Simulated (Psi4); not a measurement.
# BiCl3 (bismuth trichloride) at wB97M-V/def2-SVP (core potential)

What is the vertical ionisation energy of BiCl3 (bismuth trichloride) at wB97M-V/def2-SVP (core potential)? 

Program for the calculation: Psi4 1.11.

3 further runs of the same task are left out: 3 that didn't finish.

### 1 The system as given

BiCl3: 4 atoms, total charge 0, spin state singlet. As SMILES, `[Cl][Bi]([Cl])[Cl]`. The shape is that of a PBE0-D4/def2-TZVP optimisation.

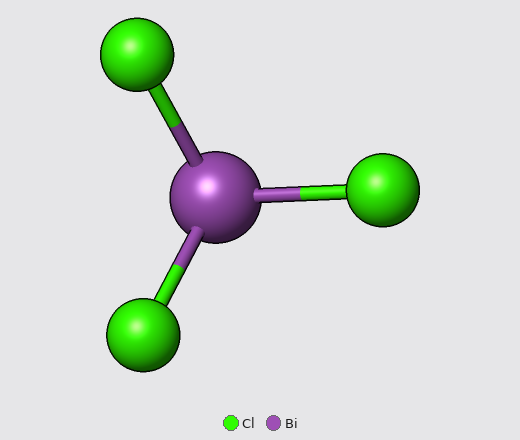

The structure, seen from a chosen angle (chlorine green, bismuth purple).

### 2 The energy at wB97M-V/def2-SVP (core potential)

bicl3.dat

```
memory 1.6 GB

molecule system {
  Cl     1.048500     0.476400     1.795200
  Bi    -0.804600    -0.088800     0.338600
  Cl     0.199100    -2.002000    -0.760200
  Cl    -0.387500     1.554100    -1.393900
  symmetry c1
  no_reorient
  no_com
}

set basis def2-SVP
set puream true
set e_convergence 1e-09
set d_convergence 1e-08
set scf_type pk
set dft_radial_points 99
set dft_spherical_points 590

E, wfn = energy('wb97m-v', return_wfn=True)
```

Launch:

```bash
$ psi4 -n 1 bicl3.dat bicl3.out
```

bicl3.out:

```text
[...]
    !!!  WARNING: ECP capability is in beta. Please check occupations closely.  !!!
[...]
  Running in c1 symmetry.
[...]
  Nuclear repulsion =  381.458221344285221
[...]
  Multiplicity = 1
[...]
  Nalpha       = 37
  Nbeta        = 37
[...]
    Number of basis functions: 80
[...]
   @RKS iter   1: -1594.71097547493196   -2.02574e+00   4.28053e-03 ADIIS/DIIS
[...]
   @RKS iter  12: -1594.78556935333631   -3.63798e-12   2.41300e-09 DIIS
[...]
    Orbital Energies [Eh]
    ---------------------
    Doubly Occupied:
       1A   -101.833364     2A   -101.833321     3A   -101.833313
       4A     -9.633632     5A     -9.633622     6A     -9.633613
       7A     -7.343650     8A     -7.343639     9A     -7.343631
      10A     -7.337334    11A     -7.337330    12A     -7.337321
      13A     -7.337217    14A     -7.337208    15A     -7.337199
      16A     -6.210108    17A     -3.937259    18A     -3.937259
      19A     -3.933747    20A     -1.273052    21A     -1.273050
      22A     -1.266571    23A     -1.266570    24A     -1.264368
      25A     -0.960254    26A     -0.915226    27A     -0.915215
      28A     -0.728021    29A     -0.487336    30A     -0.487327
      31A     -0.464188    32A     -0.425939    33A     -0.425934
      34A     -0.408576    35A     -0.408569    36A     -0.406005
[...]
  @RKS Final Energy: -1594.78556935333631
   => Energetics <=
    Nuclear Repulsion Energy =            381.4582213442852208
    One-Electron Energy =               -3040.0992718236057044
    Two-Electron Energy =                1140.8843667849864687
    DFT Exchange-Correlation Energy =     -77.3232065705732481
    Empirical Dispersion Energy =           0.0000000000000000
    VV10 Nonlocal Energy =                  0.2943209115708819
    Total Energy =                      -1594.7855693533363137
[...]
 Multipole Moments:
 ------------------------------------------------------------------------------------
     Multipole            Electronic (a.u.)      Nuclear  (a.u.)        Total (a.u.)
 ------------------------------------------------------------------------------------
 L = 1.  Multiply by 2.5417464519 to convert [e a0] to [Debye]
 Dipole X            :          5.8733288           -7.3398852           -1.4665565
 Dipole Y            :          2.8120312           -2.9440043           -0.1319731
 Dipole Z            :         -2.5712865            3.1870231            0.6157366
 Magnitude           :                                                    1.5960377
[...]
```

Wall time 93 s (1 thread of Intel Xeon at 2.50GHz (Skylake/Cascade Lake), shared host); peak memory 0.77 GiB.

### 3 The doublet cation at the same level

calc.py

```python
import psi4

psi4.set_memory('1600 MB')
psi4.set_num_threads(1)
psi4.set_output_file('psi4.out', False)

m = psi4.geometry("""
1 2
Cl     1.98137784     0.90026553     3.39243634
Bi    -1.52047364    -0.16780768     0.63986127
Cl     0.37624447    -3.78323170    -1.43656980
Cl    -0.73226887     2.93682337    -2.63408925
units bohr
symmetry c1
""")

options = {'basis': 'def2-SVP', 'reference': 'uks', 'puream': True, 'e_convergence': 1e-09, 'd_convergence': 1e-08, 'scf_type': 'pk', 'dft_radial_points': 99, 'dft_spherical_points': 590, 'maxiter': 200}
psi4.set_options(options)

result, w = psi4.energy('wb97m-v', return_wfn=True)
print('E =', round(result, 9))
```

Launch:

```bash
$ python calc.py
```

psi4.out:

```text
[...]
    !!!  WARNING: ECP capability is in beta. Please check occupations closely.  !!!
[...]
  Running in c1 symmetry.
[...]
  Nuclear repulsion =  381.458221400995626
[...]
  Multiplicity = 2
[...]
  Nalpha       = 37
  Nbeta        = 36
[...]
    Number of basis functions: 80
[...]
   @UKS iter   1: -1594.30304870825034   -1.56293e+00   3.78919e-03 ADIIS/DIIS
[...]
   @UKS iter  21: -1594.39033053311096   -9.09495e-12   4.58101e-09 DIIS
[...]
   @S^2 Observed:                7.707741334E-01
[...]
    Orbital Energies [Eh]
    ---------------------
    Alpha Occupied:
       1A   -102.072062     2A   -102.072019     3A   -102.072012
       4A     -9.870563     5A     -9.870551     6A     -9.870546
       7A     -7.584875     8A     -7.584867     9A     -7.584861
      10A     -7.573977    11A     -7.573966    12A     -7.573962
      13A     -7.572370    14A     -7.572361    15A     -7.572356
      16A     -6.442975    17A     -4.169934    18A     -4.168492
      19A     -4.168491    20A     -1.504860    21A     -1.504858
      22A     -1.499473    23A     -1.498279    24A     -1.498278
      25A     -1.187450    26A     -1.143229    27A     -1.143221
      28A     -0.954237    29A     -0.711313    30A     -0.711302
      31A     -0.681827    32A     -0.645775    33A     -0.645771
      34A     -0.625235    35A     -0.625228    36A     -0.622510
[...]
  @UKS Final Energy: -1594.39033053311096
   => Energetics <=
    Nuclear Repulsion Energy =            381.4582214009956260
    One-Electron Energy =               -3023.1632383473715890
    Two-Electron Energy =                1124.1416476109061477
    DFT Exchange-Correlation Energy =     -77.1188318326793478
    Empirical Dispersion Energy =           0.0000000000000000
    VV10 Nonlocal Energy =                  0.2918706350383867
    Total Energy =                      -1594.3903305331109550
[...]
 Multipole Moments:
 ------------------------------------------------------------------------------------
     Multipole            Electronic (a.u.)      Nuclear  (a.u.)        Total (a.u.)
 ------------------------------------------------------------------------------------
 L = 1.  Multiply by 2.5417464519 to convert [e a0] to [Debye]
 Dipole X            :        -54.9366844           54.1711790           -0.7655053
 Dipole Y            :         -4.9485104            4.8795262           -0.0689842
 Dipole Z            :         23.0678356          -22.7463027            0.3215330
 Magnitude           :                                                    0.8331511
[...]
```

Standard output:

```text
E = -1594.390330533
```

It took 2.9 min on 1 thread of Intel Xeon at 2.50GHz (Skylake/Cascade Lake), shared host; peak memory 0.77 GiB.

### 4 Summary of results

Level: wB97M-V/def2-SVP (core potential).

| quantity | value |
| --- | --- |
| singlet BiCl3: total energy | -1594.78557 Eh |
| singlet BiCl3: dipole moment | 4.06 D |
| singlet BiCl3: HOMO energy | -10.52 eV |
| singlet BiCl3: LUMO energy | -0.03 eV |
| singlet BiCl3: HOMO–LUMO gap | 10.49 eV |
| doublet cation: total energy | -1594.39033 Eh |
| doublet cation: HOMO energy (highest over α and β) | -16.70 eV |
| doublet cation: LUMO energy (lowest over α and β) | -10.98 eV |
| doublet cation: ⟨S²⟩ | 0.771 |
| vertical ionisation energy (to the doublet cation) | 10.755 eV |

What this shows: The vertical ionisation energy comes to 10.75 eV (248 kcal/mol). The negative HOMO energy of the first species, 10.52 eV, lies 0.24 eV below that difference.
